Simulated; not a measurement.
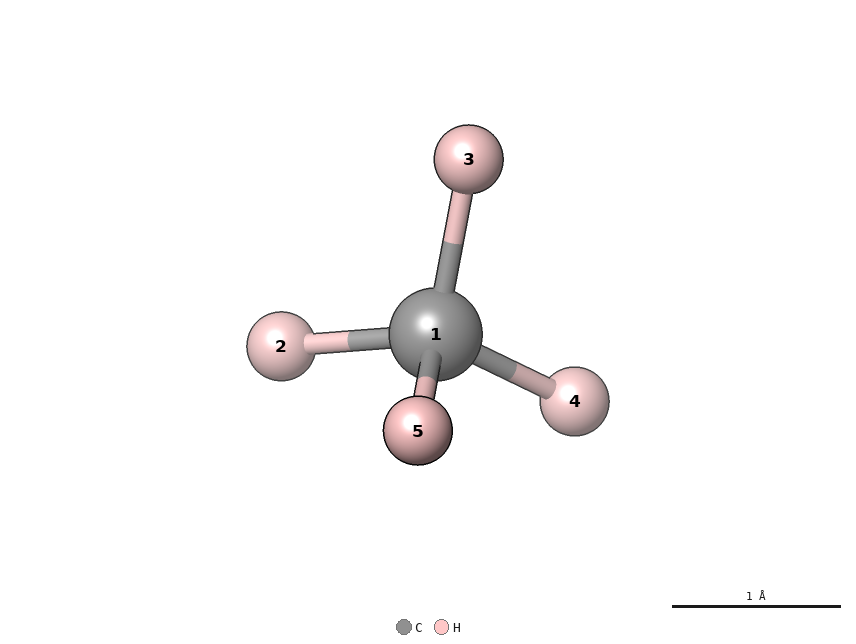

Orthographic view. Atoms fade into the background with distance from the viewer. The geometry was computed by an optimisation with PBE0-D4/def2-TZVP.

Write a Z-matrix (Å, degrees) in the order of the atom numbers, with these reference atoms: 2 to 1; 3 to 1, 2; 4 to 1, 3, 2; 5 to 1, 4, 2.

```
C  
H    1   1.090
H    1   1.090   2   109.5
H    1   1.090   3   109.5   2   120.0
H    1   1.090   4   109.5   2   120.0
```

Cost: the PBE0-D4/def2-TZVP relaxation behind this (5 atoms in its input) took 1.7 s (wall time) on 4 threads of Intel Xeon at 2.5 GHz. The host was shared, so the time is rough. The program was a development build.
